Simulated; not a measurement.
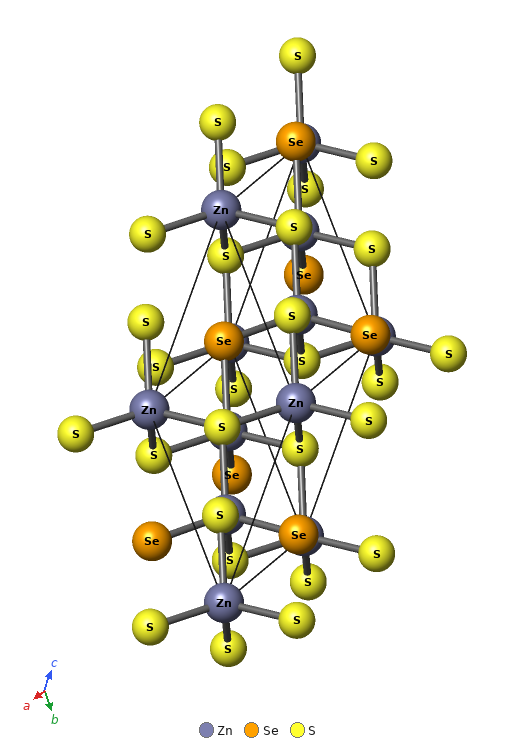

Ball-and-stick drawing of the structure, looking slightly off an axis. The simulation cell is outlined; an atom on or near a face, edge or corner is repeated at each equivalent position. Some neighbours outside the box are added.

The program read this input:
```yaml
crystal:
  lattice:
    - [-1.9587867, 1.9587867, 8.3070959]
    - [1.9587867, -1.9587867, 8.3070959]
    - [1.9587867, 1.9587867, -8.3070959]
  atoms:
    - { symbol: Zn, position: [0.660712, 0.660712, 0.0] }
    - { symbol: Zn, position: [0.0, 0.0, 0.0] }
    - { symbol: Zn, position: [0.339288, 0.339288, 0.0] }
    - { symbol: Se, position: [0.75, 0.25, 0.5] }
    - { symbol: S, position: [0.080347, 0.580347, 0.5] }
    - { symbol: S, position: [0.419653, 0.919653, 0.5] }
basis:
  ecutwfc: 420
kpoints:
  mp_grid: { grid: [10, 10, 10] }
  band_path:
    path:
      - [[0.0, 0.0, 0.0], [0.0, 0.0, 0.5], [0.25, 0.25, 0.25], [0.0, 0.5, 0.0], [0.0, 0.0, 0.0], [0.5, 0.5, -0.5], [0.26390003, 0.73609997, -0.26390003]]
      - [[-0.26390003, 0.26390003, 0.26390003], [0.0, 0.0, 0.0]]
      - [[0.0, 0.0, 0.5], [-0.02780007, 0.02780007, 0.5]]
      - [[0.5, 0.5, -0.02780007], [0.5, 0.5, -0.5]]
    npoints: 14
hamiltonian:
  xc: pbe
scf:
  occupations: { method: gaussian, width: 0.02 }
  n_extra_bands: 15
output:
  forces: true
  stress: true
  eigenvalues: true
  populations: true
  dos: { projected: true, de: 0.02, nscf_kmesh: { grid: [15, 15, 15] } }
  bader: true
  write_density: true
  write_potential: true
  elf: true
  volumetric_format: npy
```
Run as:
```sh
dft run input.yaml --threads 4 --pin off --max-ram 8192MiB --backend cpu --events-out ev --progress --plain --runs-dir out
```

Calculation details: DFT PBE, scalar-relativistic, plane waves, PAW; plane-wave cutoff 420 eV, a 10×10×10 grid in reciprocal space, Gaussian smearing of 0.02 eV, no spin polarisation.

Q: How are the electrons shared out in a Bader analysis?

A: Zn +0.82 to +0.89 e; Se -0.75 e; S -0.89 e.

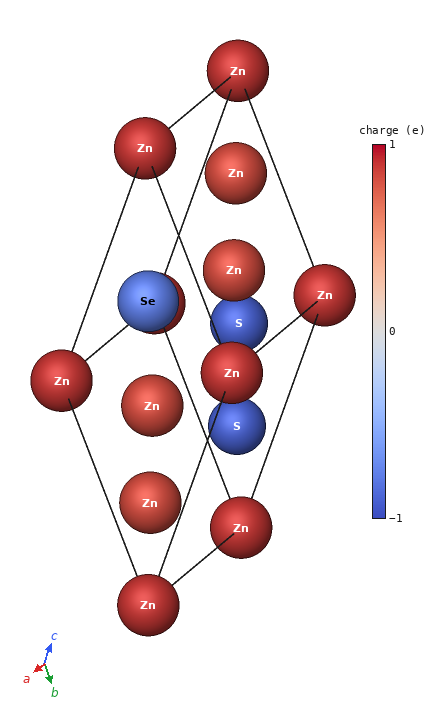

The atoms coloured by those charges.

The initial geometry was a structure type filled with these elements by a generator (whether the compound takes this form wasn't checked). Earlier steps of the study, as a rule a relaxation of our own, may have changed the cell and positions, so they can lie some per cent off the listed ones. A calculation with the program used it as input.

Time and hardware: a run of the PBE single point behind this (6 atoms in its input) took 80 s (wall time) on 4 threads of Arm Neoverse V2, with a peak memory of 1.2 GiB. The host was shared with other jobs. The program was a development build.
